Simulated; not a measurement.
# TaN/SiC/TaC: predicting the conductance of a thicker barrier

Set-up. Plane waves with PAW datasets, PBE. Interfaces are relaxed in a short slab (with D3(BJ) where the barrier is layered), set between ideal electrode layers that go on as semi-infinite leads, and the zero-bias conductance G at 300 K comes from T(E) on a typed mesh. The error is the largest of the program's estimates from energy step, mesh, the leads' potential steps and neutrality; its separate bound for narrow resonances between the energies solved isn't counted and can be far larger. The lower electrode is TaN (rock salt 111), the upper TaC (rock salt 111) and the barrier SiC (wurtzite 0001), on a net of side 3.108 Å; d is the distance between the electrodes' last planes.

The runs shown:

| planes in the barrier | d (Å) | G (S/m²) | error (%) | lead step (meV) |
| --- | --- | --- | --- | --- |
| 4 | 7.15 | 5.39e13 | 18 | 13 |
| 8 | 12.22 | 6.25e12 | 19 | 13 |
| 12 | 17.29 | 4.37e11 | 76 | 75 |

Task: A further run has 16 planes, d = 22.35 Å. Fit G ∝ exp(−βd) to the rows shown and predict its conductance.

Working: Take y = ln G: 31.62, 29.46 and 26.80. The means are d = 12.22 Å and y = 29.29; Σ(Δd Δy) = −24.41 and Σ(Δd)² = 51.41, so the slope is −0.475 Å⁻¹ (β = 0.475 Å⁻¹). At d = 22.35 Å, y = 29.29 − 0.475 × 10.13 = 24.49, or G = 4.30e10 S/m².

Check: The run gave 2.47e10 S/m², with an error estimate of 19 % and a lead step of 13 meV. The prediction is 1.74 times that, too high by 74 %. That lies within the runs' own error estimates, carried through the fit.

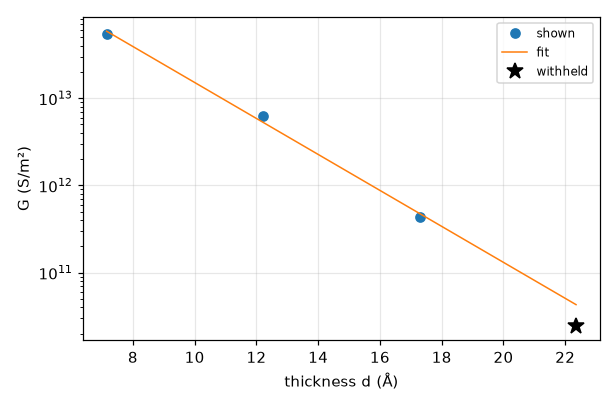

Fit and withheld run.

**Limits.** The interfaces are ideal, one cell wide, strained to a common net and relaxed from one registry with their symmetry kept. PBE's gaps are too small, so true decay constants are likely larger where the Fermi level lies deep in a gap. No spin-orbit coupling, phonons, disorder or image charges enter. The rows shown are chosen by tests on error estimates (under 100 to 120 %), lead steps (under 150 meV, though the program warns over 25), intact interfaces and, for fits, a steady trend in the rows shown; the data set holds 414 series of this kind, and not all pass.

Wall times in the study that this comes from, which may hold more runs than are used here (PBE, cutoff 420 eV), all on 4 threads of Intel Xeon Platinum 8259CL at 2.50GHz (Skylake/Cascade Lake), shared host:

| run | formula | atoms | k-mesh | wall time |
| --- | --- | --- | --- | --- |
| cell relaxation | TaN | 6 | 12×12×4 | 11 s |
| cell relaxation | TaC | 6 | 12×12×4 | 8.6 s |
| relaxation of atoms | Ta2Si2C3N | 16 | 8×8×1 | 33 s |
| SCF and transmission | Ta15Si2C10N7 | 34 | 12×12×1 | 4 min |
| SCF and transmission | Ta15Si4C12N7 | 38 | 12×12×1 | 4.8 min |
| SCF and transmission | Ta15Si6C14N7 | 42 | 12×12×1 | 5.5 min |
| SCF and transmission | Ta15Si8C16N7 | 46 | 12×12×1 | 6.6 min |
